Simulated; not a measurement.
# Cu2Ge3Mo: a trial structure relaxed

The task: take a trial cell of Cu2Ge3Mo to zero force and stress.

Computed with an electronic-structure code (DFT PBE, scalar-relativistic, plane waves, PAW, unless a step's input says otherwise).

**1. The starting structure**

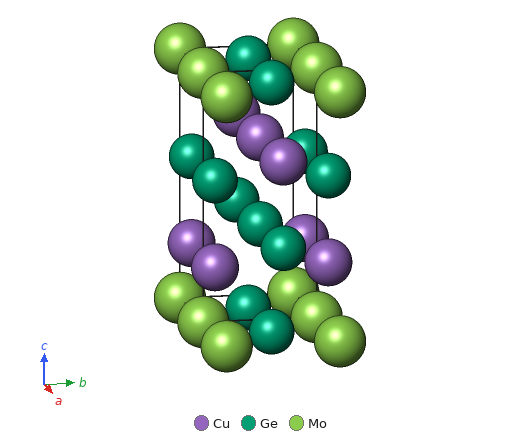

Start, viewed slightly off an axis; copper purple, germanium teal, molybdenum green. 2×1×1 cells are drawn. Atoms on the faces are drawn again on the opposite ones.

Coordinates:

```
CELL_PARAMETERS angstrom
3.59725 0.00000 0.00000
0.00000 3.59725 0.00000
0.00000 0.00000 7.92507
ATOMIC_POSITIONS crystal
Cu 0.00000 0.50000 0.73150
Cu 0.50000 0.00000 0.26850
Ge 0.00000 0.50000 0.38350
Ge 0.50000 0.00000 0.61650
Ge 0.50000 0.50000 0.00000
Mo 0.00000 0.00000 0.00000
```

A structure generator made this guess: species swapped into a database cell of Ti2CuSb3 (P-4m2, No. 115), with Cu on the Ti sites, Mo on the Cu sites and Ge on the Sb sites. Lengths come from tabulated atomic sizes and are only a guess.

**2. The guess as it stands, on a coarse mesh**

Input file input.yaml:

```yaml
crystal:
  lattice:
    - [3.59724627, 0.0, 0.0]
    - [0.0, 3.59724627, 0.0]
    - [0.0, 0.0, 7.92507128]
  atoms:
    - { symbol: Cu, position: [0.0, 0.5, 0.73150003] }
    - { symbol: Cu, position: [0.5, 0.0, 0.26849997] }
    - { symbol: Ge, position: [0.0, 0.5, 0.38350001] }
    - { symbol: Ge, position: [0.5, 0.0, 0.61649999] }
    - { symbol: Ge, position: [0.5, 0.5, 0.0] }
    - { symbol: Mo, position: [0.0, 0.0, 0.0] }
basis:
  ecutwfc: 420
kpoints:
  mp_grid: { grid: [6, 6, 2] }
hamiltonian:
  xc: pbe
scf:
  occupations: { method: gaussian, width: 0.1 }
  lower_state_search: "off"
output:
  forces: true
  stress: true
  eigenvalues: true
```

On the command line:

```
$ dft run input.yaml --threads 1 --pin off --max-ram 2560MiB --backend cpu --events-out ev --progress --plain --runs-dir out
```

Log (excerpt; [...] marks lines left out):

```text
Warning: RAYON_NUM_THREADS=1 ignored (pool sized by the plan → 1); use --threads N
[...]
Pseudopotentials: kind: paw
Pseudopotential: Cu, paw, valence charge 19, recommended cutoff 420 eV (normal), Cu.paw
Pseudopotential: Ge, paw, valence charge 14, recommended cutoff 420 eV (normal), Ge.paw
Pseudopotential: Mo, paw, valence charge 14, recommended cutoff 420 eV (normal), Mo.paw
Functional definition: PBE
[...]
Crystal: 6 atoms, lattice volume = 102.552 Å³
Basis set: ecut = 420 eV, 1995 PW (Γ), exchange–correlation on 50×50×108 points (8 copies of the dense FFT grid, shifted against one another)
Bands: 57, of which v1, the nominal top of the filled ones, is band 47 counted from 1 (46 counted from 0)
[...]
SCF converged after 9 iterations
Free energy (F): -31089.695149 eV
[...]
E sigma→0 (E₀):  -31089.686471 eV
Entropy (-TS):   -0.017356 eV (-2.893 meV/atom)
Fermi energy:    12.874302 eV
[...]
--- Forces (eV/Å), atoms counted from 1 ---
  atom   1  Cu     0.00000000     0.00000000    -0.33631906
  atom   2  Cu     0.00000000     0.00000000     0.33631906
  atom   3  Ge    -0.00000000     0.00000000    -0.27724010
  atom   4  Ge    -0.00000000     0.00000000     0.27724010
  atom   5  Ge     0.00000000     0.00000000     0.00000000
  atom   6  Mo    -0.00000000     0.00000000     0.00000000
[...]
--- Stress (GPa, compression-positive) ---
       -5.954406       0.000000       0.000000
        0.000000      -5.954406       0.000000
        0.000000       0.000000      -7.228446
  P = ⅓ Tr σ = -6.3791 GPa (-63.791 kbar)
--- Band table (eV; the first three rows and the last of 20) ---
[...]
```

Wall time 10 s (1 thread of Arm Neoverse V2, shared host); peak memory 0.38 GiB.

The probe gives pressure -6.4 GPa, largest force 0.34 eV/Å, gap on this mesh none (metal). A guess like this is first relaxed loosely on the coarse mesh.

(Continued in part 2 of 4.)
